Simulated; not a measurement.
**Single-point calculation, with input and output: GaClO**

GaClO, computed with BLYP/def2-SVP, RKS.

The geometry was optimised with wB97X-V/def2-SVP.

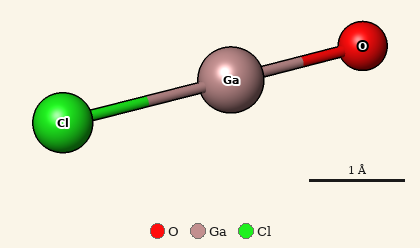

*The input geometry (ball-and-stick view, seen at a tilt). Sticks mark near contacts.*

**Summary**

```json
{"quantity": "outcome", "value": "converged"}
{"quantity": "total energy", "value": "−2459.911628 hartree"}
{"quantity": "basis functions", "value": "64"}
{"quantity": "SCF solution under orbital rotations", "value": "stable"}
{"quantity": "hardware", "value": "1 thread of Arm Neoverse V2, 24 GiB of memory available, shared host"}
{"quantity": "wall time", "value": "0.74 s"}
{"quantity": "peak memory", "value": "0.091 GiB"}
```

**The input**
```yaml
basis:
  gaussian: {orbitals: def2-SVP}
crystal:
  periodic: [false, false, false]
  atoms:
    - {symbol: O, position_ang: [0.469032, 1.324690, 1.151431]}
    - {symbol: Ga, position_ang: [0.511790, -0.157916, 0.453860]}
    - {symbol: Cl, position_ang: [0.561678, -2.047074, -0.439891]}
total_charge: 0
hamiltonian: {xc: {name: BLYP}}
```

Launch command:
```bash
dft run input.yaml --threads 1 --pin off --max-ram 3480MiB --events-out events.jsonl --progress --plain --runs-dir runs
```

**Log**
```
Functional definition: BLYP
  name "BLYP"
  parameter beta = 0.0042
  parameter a = 0.04918
  parameter b = 0.132
  parameter c = 0.2533
  parameter d = 0.349
  exchange = b88_x(beta = beta)
  correlation = lyp_c(a = a, b = b, c = c, d = d)
693 factors; their error is unknown
mean field evaluation 1: about -66923.9720 eV, gradient 8.3e1 eV
mean field evaluation 2: about -66719.5606 eV, gradient 2.0e2 eV
mean field evaluation 4: about -66935.1173 eV, gradient 3.6e1 eV
mean field evaluation 8: about -66937.5655 eV, gradient 5.9e0 eV
mean field evaluation 16: about -66937.6052 eV, gradient 3.2e-5 eV
mean field -66937.60519060 eV, -2459.9116188163 hartree, gradient 3.2e-5 eV, S^2 0.000000; 0 other end points of the search recorded, 0 dependent functions left out
reference -66937.60544564 eV, -2459.9116281886 hartree; 28, 28 occupied and 36, 36 virtual orbitals, 693 factors
Total energy: -66937.60544564 eV, -2459.9116281886 hartree
```
